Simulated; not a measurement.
# CaO: zone-centre modes as displacements

CaO (space group P6₃/mmc, No. 194). The arrows show how the atoms move in two of the vibrations at the zone centre; half a period later all arrows turn round. Modes computed with PBEsol by linear response (a plane-wave cutoff of 420 eV and 6 × 6 × 4 k-points), at the computed lattice constants.

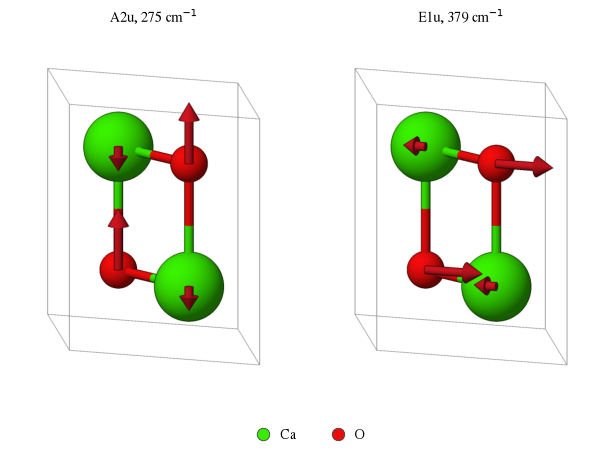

- The A2u mode at 275 cm⁻¹: O has 71 % of the kinetic energy. It absorbs infrared light.
- The E1u mode at 379 cm⁻¹ is twofold, so the motion can also point elsewhere; in it O has 71 % of the kinetic energy. It absorbs infrared light.
- The electric field that a polar vibration sets up near the zone centre splits off a longitudinal mode at a higher frequency, which isn't drawn here.

The structure was drawn up for calculations; no measured crystal of this kind stands behind it.

Cost of the run (DFPT phonons and Raman tensors, PBEsol, CaO, 4 atoms, k-mesh 6×6×4, cutoff 420 eV): 2.6 min of wall time on 4 threads of Arm Neoverse V1, shared host.
